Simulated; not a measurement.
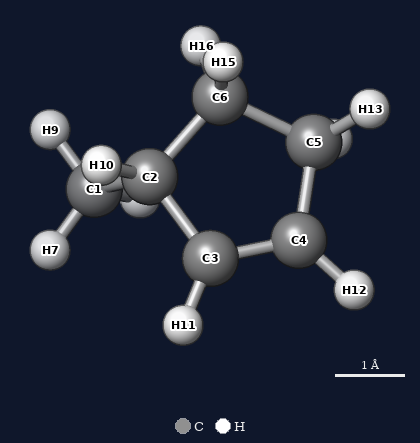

The structure as given in the input (ball-and-stick view, seen at a tilt; atoms are numbered from 1 in the order of the input). Bond lengths as drawn: C–C 1.33 to 1.54 Å and C–H 1.08 to 1.10 Å.

## Geometry relaxation of C₆H₁₀ (part 1 of 2)

C₆H₁₀ (3-methylcyclopentene), SMILES CC1C=CCC1, computed with HF/STO-3G, RHF.

The geometry comes from this level: PBE0-D4/def2-TZVP. Figures and captions count atoms from 1; the log counts them from 0 in places.

The program's output
```
The last accepted step is kept in runs//last_step.txt (removed where the run ends without a failure and the disk answers)
Functional definition: HF
  name "HF"
  exchange = exact_x
  correlation = 0
624 factors; integrals over basis functions are off by at most 1.4e-5 eV
mean field evaluation 1: about -6264.0988 eV, gradient 1.6e1 eV
mean field evaluation 2: about -6264.3815 eV, gradient 1.6e1 eV
mean field evaluation 4: about -6265.4558 eV, gradient 7.3e-1 eV
mean field evaluation 8: about -6265.4570 eV, gradient 1.7e-5 eV
mean field -6265.45700980 eV, -230.2512982310 hartree, gradient 2.5e-5 eV, S^2 0.000000; 0 other end points of the search recorded, 0 dependent functions left out
the calculation of the forces begins
reference -6265.45700980 eV, -230.2512982310 hartree; 23, 23 occupied and 17, 17 virtual orbitals, 624 factors
relax step   1: F+E_penalty+E_count = -6265.45700980 eV  Δ(F+E_penalty+E_count) = +0.000e0 eV  max|allowed force component| = 2.038e0 eV/Å  Δτ_max = 0.0000 Å  (27 SCF iters, accepted)
these checks for a lower state are left out or cut short: starts, cluster_reference, orbital_swaps, neighbouring_geometries, increment
624 factors; integrals over basis functions are off by at most 1.3e-5 eV
mean field evaluation 16: about -6265.5259 eV, gradient 6.1e-6 eV
mean field -6265.52590771 eV, -230.2538301823 hartree, gradient 6.1e-6 eV, S^2 0.000000; 0 other end points of the search recorded, 0 dependent functions left out
[... from here on the field's lines of each further geometry are left out, up to the last ...]
relax step   2: F+E_penalty+E_count = -6265.52590771 eV  Δ(F+E_penalty+E_count) = -6.890e-2 eV  max|allowed force component| = 2.200e-1 eV/Å  Δτ_max = 0.0411 Å  (24 SCF iters, accepted)
relax step   3: F+E_penalty+E_count = -6265.52993640 eV  Δ(F+E_penalty+E_count) = -4.029e-3 eV  max|allowed force component| = 1.010e-1 eV/Å  Δτ_max = 0.0221 Å  (24 SCF iters, accepted)
relax step   4: F+E_penalty+E_count = -6265.53192902 eV  Δ(F+E_penalty+E_count) = -1.993e-3 eV  max|allowed force component| = 6.883e-2 eV/Å  Δτ_max = 0.0147 Å  (25 SCF iters, accepted)
relax step   5: F+E_penalty+E_count = -6265.53345867 eV  Δ(F+E_penalty+E_count) = -1.530e-3 eV  max|allowed force component| = 5.344e-2 eV/Å  Δτ_max = 0.0280 Å  (23 SCF iters, accepted)
relax step   6: F+E_penalty+E_count = -6265.53495663 eV  Δ(F+E_penalty+E_count) = -1.498e-3 eV  max|allowed force component| = 5.755e-2 eV/Å  Δτ_max = 0.0494 Å  (23 SCF iters, accepted)
relax step   7: F+E_penalty+E_count = -6265.17465919 eV  Δ(F+E_penalty+E_count) = +3.603e-1 eV  max|allowed force component| = 2.406e0 eV/Å  Δτ_max = 0.2000 Å  (29 SCF iters, rejected (line search))
relax step   8: F+E_penalty+E_count = -6265.53635913 eV  Δ(F+E_penalty+E_count) = -1.402e-3 eV  max|allowed force component| = 1.453e-2 eV/Å  Δτ_max = 0.0390 Å  (24 SCF iters, accepted)
relax step   9: F+E_penalty+E_count = -6265.53696978 eV  Δ(F+E_penalty+E_count) = -6.107e-4 eV  max|allowed force component| = 3.846e-2 eV/Å  Δτ_max = 0.0474 Å  (24 SCF iters, accepted)
relax step  10: F+E_penalty+E_count = -6265.53692394 eV  Δ(F+E_penalty+E_count) = +4.584e-5 eV  max|allowed force component| = 7.321e-2 eV/Å  Δτ_max = 0.0512 Å  (24 SCF iters, rejected (line search))
relax step  11: F+E_penalty+E_count = -6265.53723957 eV  Δ(F+E_penalty+E_count) = -2.698e-4 eV  max|allowed force component| = 2.425e-2 eV/Å  Δτ_max = 0.0250 Å  (23 SCF iters, accepted)
relax step  12: F+E_penalty+E_count = -6265.53742759 eV  Δ(F+E_penalty+E_count) = -1.880e-4 eV  max|allowed force component| = 3.054e-2 eV/Å  Δτ_max = 0.0400 Å  (23 SCF iters, accepted)
relax step  13: F+E_penalty+E_count = -6265.53748346 eV  Δ(F+E_penalty+E_count) = -5.586e-5 eV  max|allowed force component| = 2.613e-2 eV/Å  Δτ_max = 0.0190 Å  (24 SCF iters, accepted)
relax step  14: F+E_penalty+E_count = -6265.53755048 eV  Δ(F+E_penalty+E_count) = -6.702e-5 eV  max|allowed force component| = 2.929e-2 eV/Å  Δτ_max = 0.0271 Å  (24 SCF iters, accepted)
relax step  15: F+E_penalty+E_count = -6265.53761225 eV  Δ(F+E_penalty+E_count) = -6.177e-5 eV  max|allowed force component| = 2.032e-2 eV/Å  Δτ_max = 0.0143 Å  (25 SCF iters, accepted)
relax step  16: F+E_penalty+E_count = -6265.53768290 eV  Δ(F+E_penalty+E_count) = -7.066e-5 eV  max|allowed force component| = 1.147e-2 eV/Å  Δτ_max = 0.0226 Å  (25 SCF iters, accepted)
relax step  17: F+E_penalty+E_count = -6265.53776839 eV  Δ(F+E_penalty+E_count) = -8.549e-5 eV  max|allowed force component| = 3.742e-2 eV/Å  Δτ_max = 0.0555 Å  (23 SCF iters, accepted)
relax step  18: F+E_penalty+E_count = -6265.53783155 eV  Δ(F+E_penalty+E_count) = -6.316e-5 eV  max|allowed force component| = 4.519e-2 eV/Å  Δτ_max = 0.0204 Å  (25 SCF iters, accepted)
relax step  19: F+E_penalty+E_count = -6265.53796824 eV  Δ(F+E_penalty+E_count) = -1.367e-4 eV  max|allowed force component| = 4.233e-2 eV/Å  Δτ_max = 0.0223 Å  (24 SCF iters, accepted)
relax step  20: F+E_penalty+E_count = -6265.53773174 eV  Δ(F+E_penalty+E_count) = +2.365e-4 eV  max|allowed force component| = 1.324e-1 eV/Å  Δτ_max = 0.1015 Å  (22 SCF iters, rejected (line search))
relax step  21: F+E_penalty+E_count = -6265.53839769 eV  Δ(F+E_penalty+E_count) = -4.294e-4 eV  max|allowed force component| = 3.461e-2 eV/Å  Δτ_max = 0.0503 Å  (23 SCF iters, accepted)
relax step  22: F+E_penalty+E_count = -6265.53826886 eV  Δ(F+E_penalty+E_count) = +1.288e-4 eV  max|allowed force component| = 1.217e-1 eV/Å  Δτ_max = 0.0980 Å  (23 SCF iters, rejected (line search))
relax step  23: F+E_penalty+E_count = -6265.53901377 eV  Δ(F+E_penalty+E_count) = -6.161e-4 eV  max|allowed force component| = 4.162e-2 eV/Å  Δτ_max = 0.0479 Å  (24 SCF iters, accepted)
relax step  24: F+E_penalty+E_count = -6265.53947274 eV  Δ(F+E_penalty+E_count) = -4.590e-4 eV  max|allowed force component| = 7.406e-2 eV/Å  Δτ_max = 0.0488 Å  (23 SCF iters, accepted)
relax step  25: F+E_penalty+E_count = -6265.53930139 eV  Δ(F+E_penalty+E_count) = +1.713e-4 eV  max|allowed force component| = 1.235e-1 eV/Å  Δτ_max = 0.0488 Å  (24 SCF iters, rejected (line search))
relax step  26: F+E_penalty+E_count = -6265.54002928 eV  Δ(F+E_penalty+E_count) = -5.565e-4 eV  max|allowed force component| = 5.901e-2 eV/Å  Δτ_max = 0.0232 Å  (25 SCF iters, accepted)
relax step  27: F+E_penalty+E_count = -6265.54065099 eV  Δ(F+E_penalty+E_count) = -6.217e-4 eV  max|allowed force component| = 5.344e-2 eV/Å  Δτ_max = 0.0366 Å  (24 SCF iters, accepted)
relax step  28: F+E_penalty+E_count = -6265.54149626 eV  Δ(F+E_penalty+E_count) = -8.453e-4 eV  max|allowed force component| = 6.125e-2 eV/Å  Δτ_max = 0.0540 Å  (24 SCF iters, accepted)
relax step  29: F+E_penalty+E_count = -6265.54161234 eV  Δ(F+E_penalty+E_count) = -1.161e-4 eV  max|allowed force component| = 1.110e-1 eV/Å  Δτ_max = 0.0694 Å  (22 SCF iters, accepted)
relax step  30: F+E_penalty+E_count = -6265.54205497 eV  Δ(F+E_penalty+E_count) = -4.426e-4 eV  max|allowed force component| = 4.626e-2 eV/Å  Δτ_max = 0.0254 Å  (23 SCF iters, accepted)
relax step  31: F+E_penalty+E_count = -6265.54219334 eV  Δ(F+E_penalty+E_count) = -1.384e-4 eV  max|allowed force component| = 2.003e-2 eV/Å  Δτ_max = 0.0076 Å  (26 SCF iters, accepted)
relax step  32: F+E_penalty+E_count = -6265.54225920 eV  Δ(F+E_penalty+E_count) = -6.587e-5 eV  max|allowed force component| = 1.892e-2 eV/Å  Δτ_max = 0.0199 Å  (25 SCF iters, accepted)
relax step  33: F+E_penalty+E_count = -6265.54227697 eV  Δ(F+E_penalty+E_count) = -1.777e-5 eV  max|allowed force component| = 1.774e-2 eV/Å  Δτ_max = 0.0146 Å  (25 SCF iters, accepted)
relax step  34: F+E_penalty+E_count = -6265.54229814 eV  Δ(F+E_penalty+E_count) = -2.117e-5 eV  max|allowed force component| = 6.509e-3 eV/Å  Δτ_max = 0.0074 Å  (26 SCF iters, accepted)
relax step  35: F+E_penalty+E_count = -6265.54229899 eV  Δ(F+E_penalty+E_count) = -8.508e-7 eV  max|allowed force component| = 3.838e-3 eV/Å  Δτ_max = 0.0014 Å  (26 SCF iters, accepted)
the calculation of the forces begins
reference -6265.54230045 eV, -230.2544326043 hartree; 23, 23 occupied and 17, 17 virtual orbitals, 624 factors
relax step  36: F+E_penalty+E_count = -6265.54230045 eV  Δ(F+E_penalty+E_count) = -1.453e-6 eV  max|allowed force component| = 7.000e-4 eV/Å  Δτ_max = 0.0013 Å  (26 SCF iters, accepted)
624 factors; integrals over basis functions are off by at most 2.4e-5 eV
mean field evaluation 256: about -6265.2868 eV, gradient 1.9e-1 eV
```

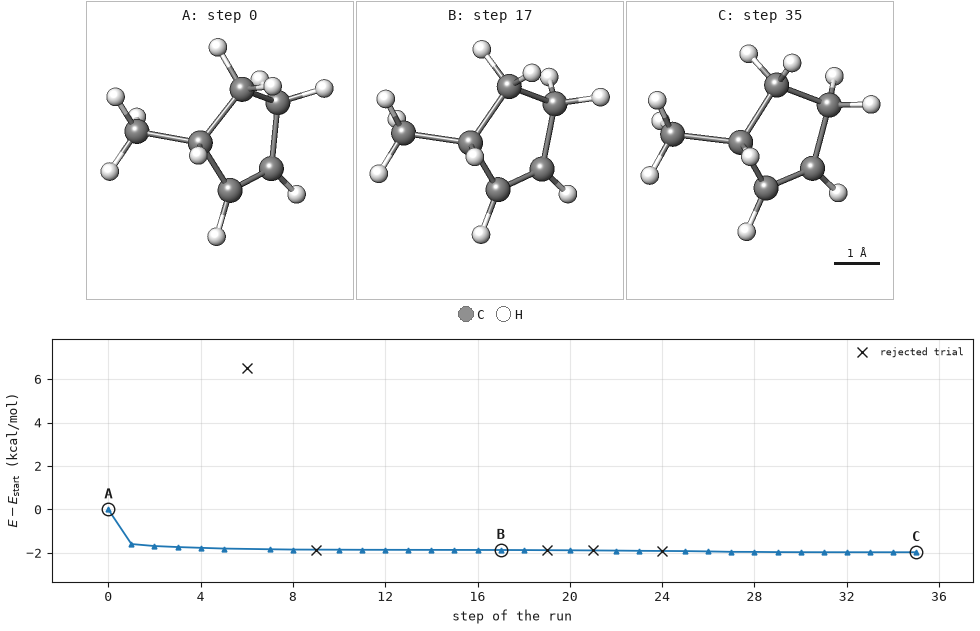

Frames of the relaxation (ball-and-stick view, seen at a tilt) above the curves, on which the letters mark them (the first geometry is step 0 here and step 1 in the log).

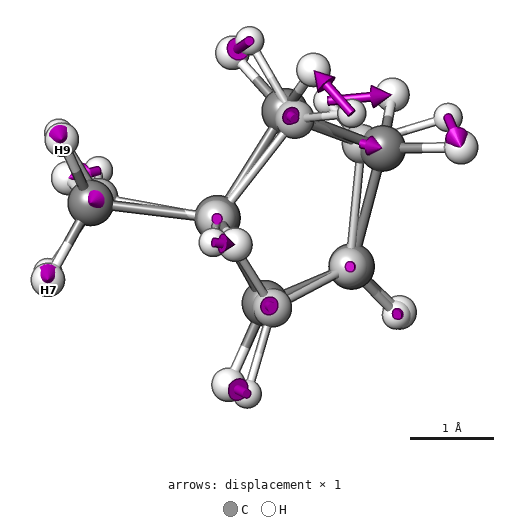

Start (faint) and end (solid) with the displacements as pink arrows, at true length (ball-and-stick view, seen at a tilt). The two geometries are laid on each other by the best rigid fit. The largest move after the best rigid fit is that of H14, 0.80 Å. By element the largest moves are H 0.80 Å, C 0.30 Å. Distances before and after: C2–C3 1.504 → 1.529 Å, C4–C5 1.500 → 1.524 Å, C3–C4 1.328 → 1.308 Å, C1–C2 1.526 → 1.545 Å. Among the angles that change: C5–C6–H16 112.9° → 109.9°, C2–C6–H16 112.2° → 109.8°, C2–C6–H15 109.3° → 111.6°. After 35 geometry steps the energy has fallen by 1.97 kcal/mol. Largest force component: 2 eV/Å at the start, 0.0007 eV/Å at the end. The line search rejected the trial steps at points 6, 9, 19, 21, 24 (counted from 0) and went back. (Atoms are counted from 1 in the order of the input.)

```
mean field -6265.54230045 eV, -230.2544326043 hartree, gradient 4.5e-6 eV, S^2 0.000000; 1 other end points of the search recorded, 0 dependent functions left out
the calculation of the forces begins
reference -6265.54230045 eV, -230.2544326043 hartree; 23, 23 occupied and 17, 17 virtual orbitals, 624 factors
Total energy: -6265.54230045 eV, -230.2544326043 hartree
Atom 0 at    -0.449371    -0.354835     1.931763 Å, force     0.000346    -0.000208    -0.000186 eV/Å
Atom 1 at     0.343724     0.162720     0.710760 Å, force    -0.000145     0.000083     0.000429 eV/Å
Atom 2 at     0.914347    -0.954129    -0.163258 Å, force    -0.000517     0.000601    -0.000308 eV/Å
Atom 3 at     0.659408    -0.787558    -1.434903 Å, force    -0.000071    -0.000063     0.000287 eV/Å
Atom 4 at    -0.140054     0.479649    -1.711583 Å, force    -0.000186     0.000197     0.000109 eV/Å
Atom 5 at    -0.525568     0.982636    -0.292376 Å, force     0.000102    -0.000274    -0.000461 eV/Å
Atom 6 at     0.196991    -0.925967     2.591979 Å, force    -0.000153     0.000114    -0.000121 eV/Å
Atom 7 at    -1.267755    -0.995295     1.616745 Å, force    -0.000001     0.000057     0.000009 eV/Å
Atom 8 at    -0.863250     0.475856     2.496151 Å, force    -0.000071     0.000099     0.000109 eV/Å
Atom 9 at     1.163068     0.782128     1.082643 Å, force    -0.000002     0.000026    -0.000043 eV/Å
Atom 10 at     1.480355    -1.768170     0.269614 Å, force     0.000554    -0.000700     0.000146 eV/Å
Atom 11 at     0.978282    -1.438487    -2.238119 Å, force     0.000093    -0.000130    -0.000202 eV/Å
Atom 12 at     0.468529     1.211536    -2.243146 Å, force     0.000008    -0.000030     0.000031 eV/Å
Atom 13 at    -1.017985     0.284780    -2.325758 Å, force     0.000153    -0.000000     0.000086 eV/Å
Atom 14 at    -0.360865     2.051109    -0.183540 Å, force     0.000002     0.000216     0.000050 eV/Å
Atom 15 at    -1.579858     0.794036    -0.106953 Å, force    -0.000112     0.000013     0.000067 eV/Å
Dipole moment:    -0.005659     0.023425     0.009366 e Å
```

The run behind this (16 atoms in its input) needed 37 s (wall time) on one thread of Arm Neoverse V2. Command: `dft run molecule.yaml --threads 1 --pin off --max-ram 3480MiB --events-out events.jsonl --progress --plain --runs-dir runs`. The host was shared, and the program was a development build.
